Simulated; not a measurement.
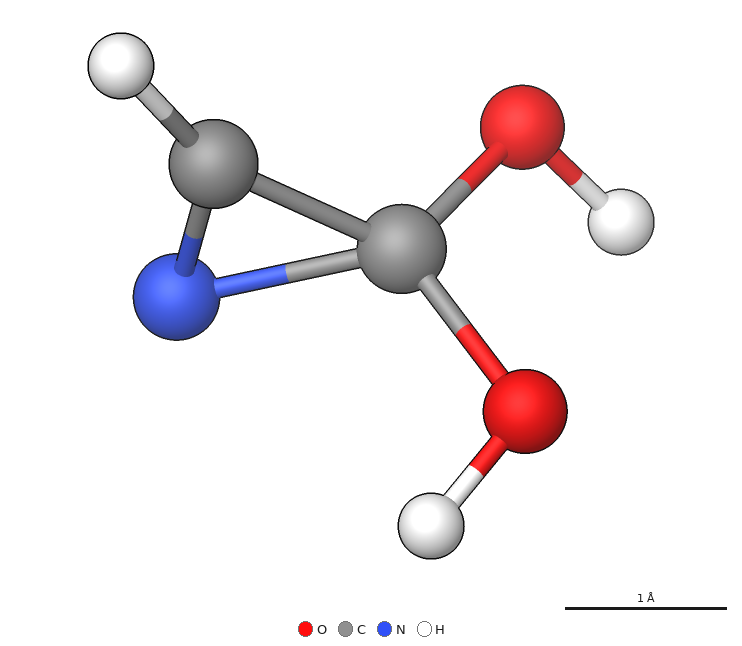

Starting geometry of the run.

Input:

```yaml
crystal:
  periodic: [false, false, false]
  atoms:
    - {symbol: O, position_ang: [-0.781768, 1.301014, 0.165111]}
    - {symbol: C, position_ang: [-0.024077, 0.179512, 0.013908]}
    - {symbol: O, position_ang: [1.314741, 0.516382, -0.043519]}
    - {symbol: C, position_ang: [-0.522995, -1.088898, 0.408185]}
    - {symbol: N, position_ang: [-0.500483, -0.917043, -0.848534]}
    - {symbol: H, position_ang: [-0.359418, 2.004794, -0.340385]}
    - {symbol: H, position_ang: [1.780763, -0.181790, -0.513059]}
    - {symbol: H, position_ang: [-0.814662, -1.870970, 1.102392]}
basis:
  gaussian: {orbitals: "6-31G*"}
hamiltonian: {xc: {name: revPBE}, dispersion: d3bjatm}
md: {timestep: 1 fs, n_steps: 30, ensemble: nvt_langevin, temperature: 700, initial_velocities: maxwell_boltzmann, friction: 0.01, seed: 702}
```

It was started with:

```sh
dft run in.yaml --threads 2 --pin off --events-out ev --progress --plain --max-ram 4352MiB
```

Output (its end):

```
mean field -7701.59999808 eV, -283.0285795973 hartree, gradient 7.3e-6 eV, S^2 0.000000; 1 other end points of the search recorded, 0 dependent functions left out
the calculation of the forces begins
reference -7701.60002218 eV, -283.0285804833 hartree; 19, 19 occupied and 62, 62 virtual orbitals, 908 factors
md step    30: t =    30.00 fs  T =   371.6 K  F+E_penalty+E_count = -7701.94219715 eV  E_kin = 0.384277 eV  (53 SCF iters, 3 dispersion substeps)
Total energy: -7701.94222126 eV, -283.0411560672 hartree
Atom 0 at    -0.759114     1.514571     0.045935 Å, force     0.437058    -0.309994    -0.615876 eV/Å
Atom 1 at    -0.032786     0.323834     0.075508 Å, force    -0.244339    -0.597165    -1.141900 eV/Å
Atom 2 at     1.407427     0.549788    -0.027593 Å, force    -1.963584    -0.890140     0.111827 eV/Å
Atom 3 at    -0.715789    -0.915806     0.490715 Å, force     0.555275    -0.340877    -1.522413 eV/Å
Atom 4 at    -0.717168    -0.959161    -0.819798 Å, force     0.848526     1.393783     2.037860 eV/Å
Atom 5 at    -0.860817     1.821055    -0.909467 Å, force     0.419396    -0.497991     1.028161 eV/Å
Atom 6 at     1.804295    -0.353306    -0.142117 Å, force    -0.242190     0.461071     0.076958 eV/Å
Atom 7 at    -1.024717    -1.705034     1.225709 Å, force     0.189858     0.781314     0.025383 eV/Å
Dipole moment:     0.068904    -0.217862     0.075287 e Å
```

The calculation finished and met its thresholds.

The run behind this (8 atoms in its input) took 28 s of wall time on 2 threads of Intel Xeon 6975P-C. The host was shared with other jobs. The program was a development build.
